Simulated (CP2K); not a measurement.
# Fluorocarbonylbenzene: bond lengths and angles

Fluorocarbonylbenzene (C₇H₅FO), its geometry optimised with PBE in CP2K. Hydrogen atoms carry no label.

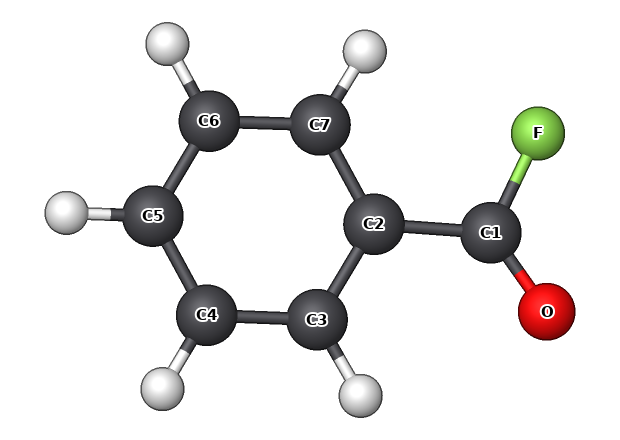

All atoms other than hydrogen lie in one plane, to within 0.01 Å. Among the bonds without hydrogen the shortest is an O–C bond with 1.200 Å, the longest a C–C bond with 1.473 Å. The six bonds of the carbon ring measure 1.393–1.406 Å, between a single bond (about 1.54 Å) and a double bond (about 1.34 Å), as usual in a benzene ring.

| bond | length (Å) |
| --- | --- |
| O–C1 | 1.200 |
| C1–F | 1.389 |
| C1–C2 | 1.473 |
| C2–C3 | 1.406 |
| C2–C7 | 1.404 |
| C3–C4 | 1.393 |
| C4–C5 | 1.400 |
| C5–C6 | 1.399 |
| C6–C7 | 1.395 |

| angle | degrees |
| --- | --- |
| O–C1–F | 118.8 |
| O–C1–C2 | 128.7 |
| F–C1–C2 | 112.5 |
| C1–C2–C3 | 117.9 |
| C1–C2–C7 | 122.0 |
| C3–C2–C7 | 120.2 |
| C2–C3–C4 | 119.7 |
| C3–C4–C5 | 120.0 |
| C4–C5–C6 | 120.2 |
| C5–C6–C7 | 120.1 |
| C2–C7–C6 | 119.7 |

Run time: 4.9 min on 2 threads of Arm Neoverse V1, shared host (CP2K, relaxation, PBE, C7H5FO, 14 atoms, basis TZV2P-MOLOPT).
